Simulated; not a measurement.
**Single-point calculation, with input and output: LiAl2**

System: LiAl2 (Fm-3m, 3 atoms in the cell).
Method: DFT, PBE, plane waves, PAW.

The structure was made by swapping elements on the sites of another compound; it need not be a known phase.

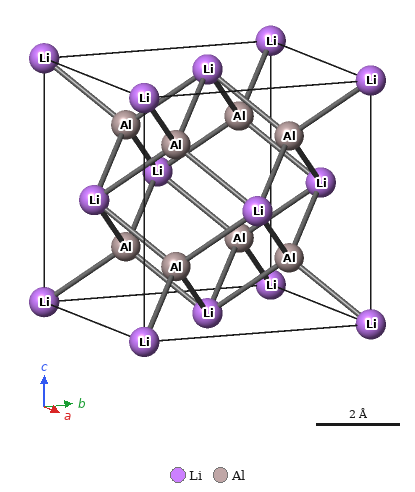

Fig. 1: The input geometry (ball-and-stick view of the cell 4 times as large as that of the calculation, set on its symmetry axes, seen slightly off an axis).

Input:
```yaml
crystal:
  lattice:
    - [0.0, 2.987105436, 2.987105436]
    - [2.987105436, 0.0, 2.987105436]
    - [2.987105436, 2.987105436, 0.0]
  atoms:
    - { symbol: Li, position: [0.0, 0.0, 0.0] }
    - { symbol: Al, position: [0.25, 0.25, 0.25] }
    - { symbol: Al, position: [0.75, 0.75, 0.75] }
basis:
  ecutwfc: 420
kpoints:
  mp_grid: { grid: [14, 14, 14] }
hamiltonian:
  xc: pbe
scf:
  occupations: { method: fixed }
  max_iter: 80
output:
  forces: true
  eigenvalues: true
  stress: true
```

Command:
```bash
dft run input.yaml --threads 1 --pin off --max-ram 2560MiB --backend cpu --events-out ev --progress --plain --runs-dir out
```

What the program printed:
```
Error: inconsistent input (scf.occupations.method, magnetization): a σ = 0 step fill (method: fixed, or a smearing width below the step floor) cannot realise an odd electron count (9) without a locked total moment — the per-k integer fill puts the same N_el/2 bands in each spin channel; set magnetization.spin_polarized: true with magnetization.spin_locking.lock_magnetization: hard and an odd magnetization.initial_magnetization (the unpaired electron then fills one channel), or use a smearing method with a finite width, such as fermi_dirac
```

What the run reported:

```tsv
quantity	value
outcome	refused by the program
space group (tolerance 0.01 Å)	Fm-3m (225)
hardware	1 thread of Intel Xeon @ 2.50GHz (Skylake/Cascade Lake), 192 GiB of memory available, shared host
```

What went wrong:

The input was spoiled on purpose: fixed occupations whatever the gap (`scf.occupations`). Fixed occupations are valid only where a gap stays open. The program refused the input: “inconsistent input (scf.occupations.method, magnetization): a σ = 0 step fill (method: fixed, or a smearing width below the step floor) cannot realise an odd electron count (9) without a locked total moment — the per-k integer fill puts the same N_el/2 bands in each spin channel …”

The run behind this (3 atoms in its input) lasted 0.18 s of wall time on one thread of Intel Xeon Platinum 8259CL (Skylake/Cascade Lake). The machine was shared with other jobs. The program was a development build.
